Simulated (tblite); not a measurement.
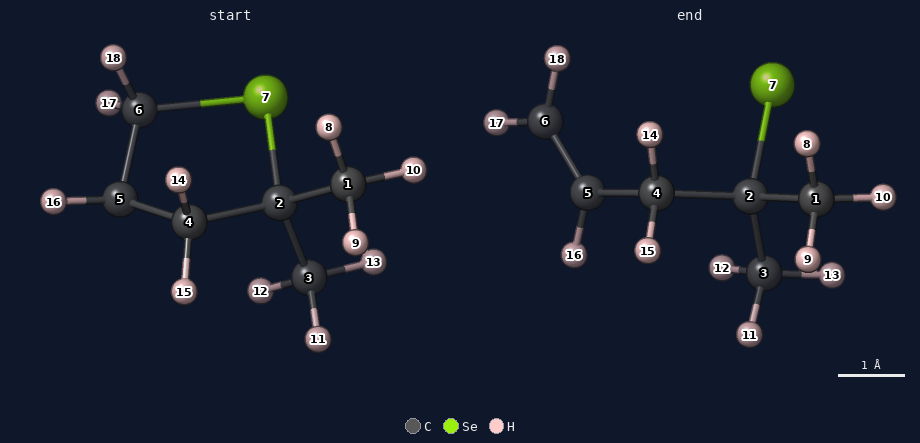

The structure of C6H11Se (multiplicity 2) before (left) and after (right) a relaxation, at one scale.

Style: ball-and-stick. Shown from a free direction.

These are results of GFN2-xTB geometry optimisation, gas phase in tblite 0.8.0, not measurements. 

> Summarise the run.

The atom that moves furthest after the best rigid fit is H16 (1.58 Å). By element the largest moves are H 1.58 Å, C 0.85 Å, Se 0.75 Å. Near-neighbour distances that change, for instance: C6–Se7 1.938 → 3.511 Å, C5–Se7 2.800 → 3.303 Å, C5–C6 1.509 → 1.320 Å, C2–Se7 1.960 → 2.016 Å. Bonds break, among them: C6–Se7 (1.94 → 3.51 Å). Bond angles that change, for instance: C4–C5–C6 109.4° → 123.7°, C5–C6–H17 110.5° → 122.1°, C6–C5–H16 111.3° → 120.3°. Groups turn about C2–C4 by about 25°. Over 148 geometry steps the energy falls by 90.3 kJ/mol.

The GFN2-xTB geometry optimisation behind this (18 atoms in its input) took 1.1 s (wall time) on one thread of Arm Neoverse V1, with a peak memory of 0.18 GiB. The host was shared with other jobs, which can slow a run.
